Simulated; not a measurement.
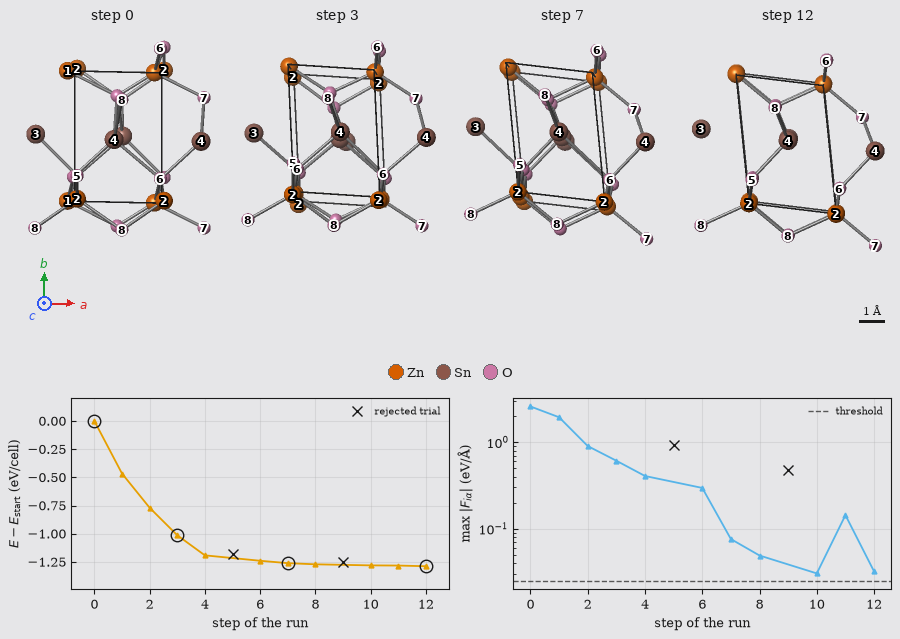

Frames of a relaxation of solid ZnSnO₂ (a generated structure, set up in P1) (coarse preliminary run), marked on the history of the run. Style: ball-and-stick. Shown: the cell of the calculation, along the c axis.

Computed with DFT PBE, scalar-relativistic, plane waves, PAW.

Input
```yaml
crystal:
  lattice:
    - [0.0698887282, 3.5083422257, -0.039034697]
    - [-0.0696167762, -0.0577996956, 5.251707117]
    - [7.0997839094, 0.1397774565, -0.0940305909]
  atoms:
    - { symbol: Zn, position: [-0.0808535812, 0.001200094, 0.4927521625] }
    - { symbol: Zn, position: [0.0288184473, 0.0196143399, -0.0122822097] }
    - { symbol: Sn, position: [0.5526714541, 0.5085855479, 0.2464074225] }
    - { symbol: Sn, position: [0.4535864447, 0.4806776421, 0.7548135969] }
    - { symbol: O, position: [0.0285037866, 0.1970020263, 0.2426441155] }
    - { symbol: O, position: [-0.0134092349, 0.1874670136, 0.7545445748] }
    - { symbol: O, position: [0.4886669453, 0.8170288412, 0.4971060639] }
    - { symbol: O, position: [0.5420157381, 0.788424495, 1.0240142736] }
basis:
  ecutwfc: 420
kpoints:
  mp_grid: { grid: [6, 4, 4] }
hamiltonian:
  xc: pbe
scf:
  occupations: { method: gaussian, width: 0.2 }
  lower_state_search: "off"
output:
  forces: true
  stress: true
  eigenvalues: true
relax:
  adjacent_minimum: "off"
  f_tol: 0.025
  max_steps: 60
  cell: { stress_tol: 0.25 }
```

Launched with:
```bash
dft run input.yaml --threads 1 --pin off --max-ram 2560MiB --backend cpu --events-out ev --progress --plain --runs-dir out
```

Question: What happens along the run?

Answer: The run was cut off at its time limit before the relaxation converged, so the last structure is only a point on the way. O8 moves most relative to the cell: 0.50 Å roughly along [−3 0 −1]. By element the largest moves are O 0.50 Å, Sn 0.32 Å, Zn 0.29 Å. Cell: a 3.509 → 3.540 Å (+0.9 %), b 5.252 → 5.204 Å (−0.9 %), c 7.102 → 6.892 Å (−3.0 %), α 91.5° → 92.9°, β 87.7° → 88.0°, γ 91.3° → 102.8°. Volume −5.4 %. Near-neighbour distances that change, for instance: Sn3–O5 2.363 → 2.866 Å, Sn4–O6 2.449 → 2.864 Å, Zn1–O7 1.775 → 2.131 Å, Sn3–O5 (another image) 2.435 → 2.114 Å. Bond angles that change, for instance: Zn2–O8–Sn3 116.4° → 90.6°, Zn2–O8–Sn4 98.1° → 123.6°, Zn1–O7–Sn4 113.6° → 90.7°. The space group stays P1 (No. 1). The energy falls by 1.288 eV per cell of the calculation in 10 accepted moves (12 points after the start). Largest force component: 2.6 eV/Å at the start, 0.032 eV/Å at the end. The pressure goes from −1.11 to 0.18 GPa. The line search rejected the trial steps at points 5, 9 of the run. Cost: 8.8 min on 1 thread of Intel(R) Xeon(R) Processor @ 2.70GHz (shared host), peak memory 0.54 GiB. From step 0 to 3: Sn4 moves most (0.38 Å), volume −6.5 %, energy −1.014 eV per cell of the calculation. From step 3 to 7: O7 moves most (0.27 Å), volume +0.5 %, energy −0.248 eV per cell of the calculation. From step 7 to 12: O5 moves most (0.19 Å), volume +0.7 %, energy −27.2 meV per cell of the calculation.

```json
{"step": "0", "E − E(0), meV/atom": "0.00", "largest force component, eV/Å": "2.5986", "pressure, GPa": "-1.11", "volume, Å³/atom": "16.340", "note": ""}
{"step": "1", "E − E(0), meV/atom": "-58.28", "largest force component, eV/Å": "1.9485", "pressure, GPa": "1.52", "volume, Å³/atom": "15.669", "note": ""}
{"step": "2", "E − E(0), meV/atom": "-96.21", "largest force component, eV/Å": "0.9050", "pressure, GPa": "0.36", "volume, Å³/atom": "15.614", "note": ""}
{"step": "3", "E − E(0), meV/atom": "-126.71", "largest force component, eV/Å": "0.6120", "pressure, GPa": "-0.14", "volume, Å³/atom": "15.271", "note": ""}
{"step": "4", "E − E(0), meV/atom": "-148.99", "largest force component, eV/Å": "0.4075", "pressure, GPa": "0.05", "volume, Å³/atom": "15.149", "note": ""}
{"step": "5", "E − E(0), meV/atom": "-147.77", "largest force component, eV/Å": "0.9239", "pressure, GPa": "0.77", "volume, Å³/atom": "15.326", "note": "rejected"}
{"step": "6", "E − E(0), meV/atom": "-154.99", "largest force component, eV/Å": "0.2965", "pressure, GPa": "-0.51", "volume, Å³/atom": "15.263", "note": ""}
{"step": "7", "E − E(0), meV/atom": "-157.65", "largest force component, eV/Å": "0.0759", "pressure, GPa": "0.16", "volume, Å³/atom": "15.342", "note": ""}
{"step": "8", "E − E(0), meV/atom": "-158.93", "largest force component, eV/Å": "0.0490", "pressure, GPa": "0.25", "volume, Å³/atom": "15.401", "note": ""}
{"step": "9", "E − E(0), meV/atom": "-156.46", "largest force component, eV/Å": "0.4765", "pressure, GPa": "-0.15", "volume, Å³/atom": "15.564", "note": "rejected"}
{"step": "10", "E − E(0), meV/atom": "-160.12", "largest force component, eV/Å": "0.0304", "pressure, GPa": "-0.09", "volume, Å³/atom": "15.506", "note": ""}
{"step": "11", "E − E(0), meV/atom": "-160.30", "largest force component, eV/Å": "0.1436", "pressure, GPa": "-0.10", "volume, Å³/atom": "15.533", "note": ""}
{"step": "12", "E − E(0), meV/atom": "-161.06", "largest force component, eV/Å": "0.0321", "pressure, GPa": "0.18", "volume, Å³/atom": "15.456", "note": ""}
```
